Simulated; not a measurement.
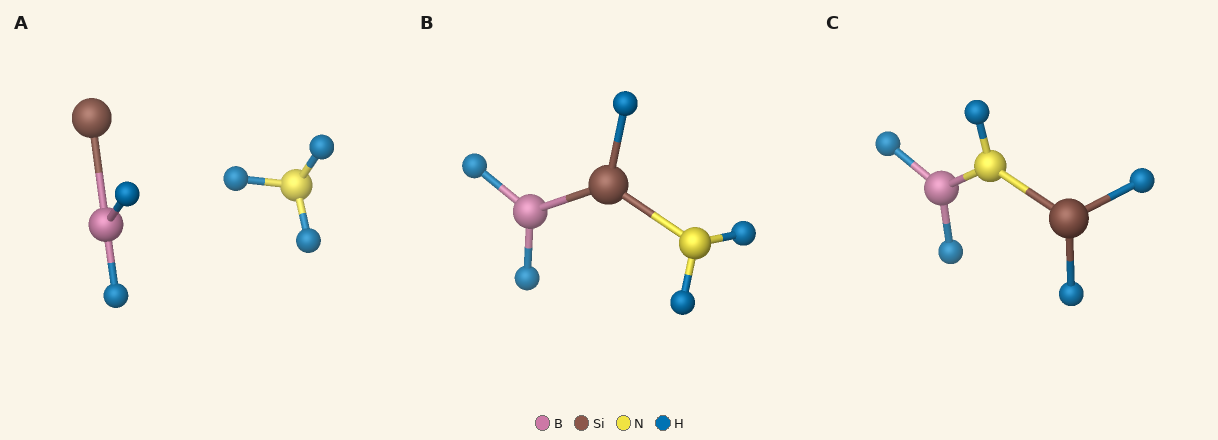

3 stationary structures of one formula. The species has charge −1 and is a spin singlet. Geometries: PBE-D4/def2-SVPD. Electronic energies: PBE-D4/def2-SVPD, without zero-point energy. No frequency run is at hand to confirm each as a minimum. Each is one conformer, not always the lowest.

Which is lowest in energy, and by how much?

Answer. C is lowest (C1); B lies 25.8 kcal/mol above it (C1), A lies 50.5 kcal/mol above it (C1).

Run times: 3 timed runs behind this (inputs of 8 atoms) took 19 to 96 s of wall time each, on 2 threads of Arm Neoverse V1. The hosts were shared with other jobs. The program was a development build.
